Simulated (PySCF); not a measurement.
C4H6FOP

The calculation's input:

```
{"job": {"kind": "uv", "xc": "wB97X-D", "basis": "def2-SVPD", "nstates": 8, "ntriplets": 3}, "charge": 0, "multiplicity": 1}
O      2.545958     0.440684    -0.966384
P      1.447800     0.291833    -0.015972
C      0.334757    -1.156733    -0.184413
C     -1.072018    -0.676921     0.193730
C     -1.138727     0.808450     0.006015
C      0.027735     1.429379    -0.100461
F      0.180813     2.748249    -0.250219
H      1.843681     0.341257     1.321970
H      0.659068    -2.014385     0.403065
H      0.382474    -1.437261    -1.241070
H     -1.288172    -0.910500     1.240220
H     -1.834262    -1.172428    -0.410826
H     -2.093497     1.308863    -0.013385
```

Run with:

```sh
OMP_NUM_THREADS=1 python probes_run.py task.json out
```

Geometry: GFN2-xTB.

The calculation used wB97X-D/def2-SVPD, SCF density, gas phase (PySCF 2.14.0).

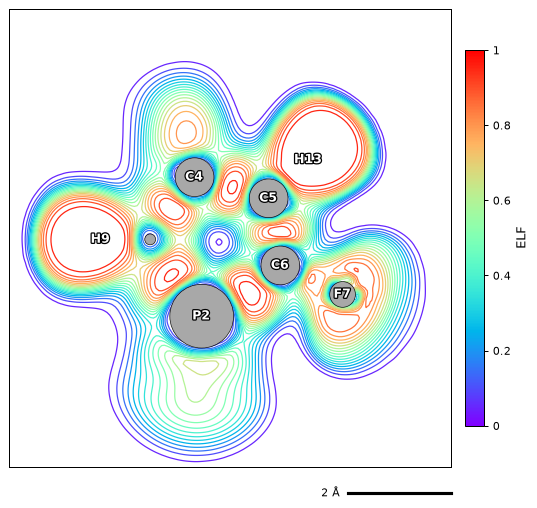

Figure 1. Electron localisation function on the plane of atoms C6, C5 and H13. Grey discs cover the atomic cores.

> What does the map show?

The section cuts through P, C, F and H sites. C–C (1.33 Å): the ELF peaks at about 0.95 between the atoms (a short, multiple covalent bond). C–F (1.34 Å): the ELF peaks at about 0.85 between the atoms: a polar covalent bond. C–P (1.82 Å): the ELF peaks at about 0.95 between the atoms, as expected for localised, covalent bonding. C–H (1.08 Å): the ELF climbs to about 1 towards the hydrogen, as it does in any bond to H (an ordinary covalent bond to hydrogen). C–C (1.50 Å): the ELF peaks at about 0.95 between the atoms; localised, covalent bonding. The ELF also peaks beside F7, away from the bonds: lone-pair regions.

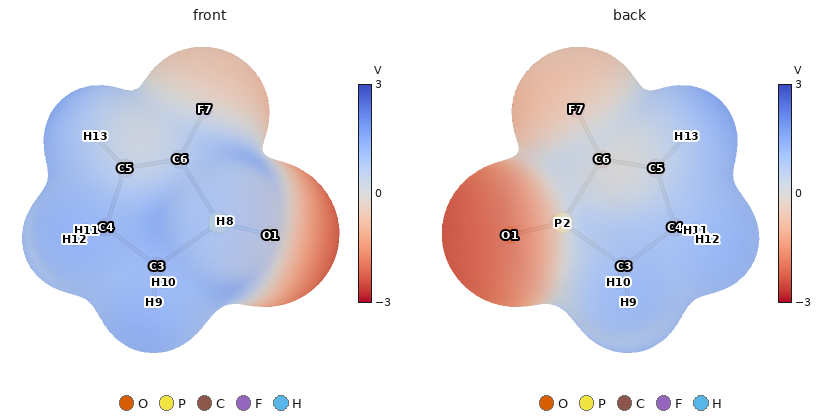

Figure 2. The electrostatic potential painted on the density surface at 0.002 e/bohr³, seen from the front and from behind; the colour scale runs from red (negative) to blue (positive).

> Where is the surface potential most negative and most positive?

The most negative region (about −2.3 V) lies over O1, the most positive (about +1.4 V) over P2, C3, C4 and H13. O1 is a likely acceptor of a hydrogen bond.

Cost: the TDDFT wB97X-D/def2-SVPD run behind this (13 atoms in its input) took 39 s of wall time on one thread of Arm Neoverse V1, with a peak memory of 0.83 GiB. The host was shared, so the time is rough.
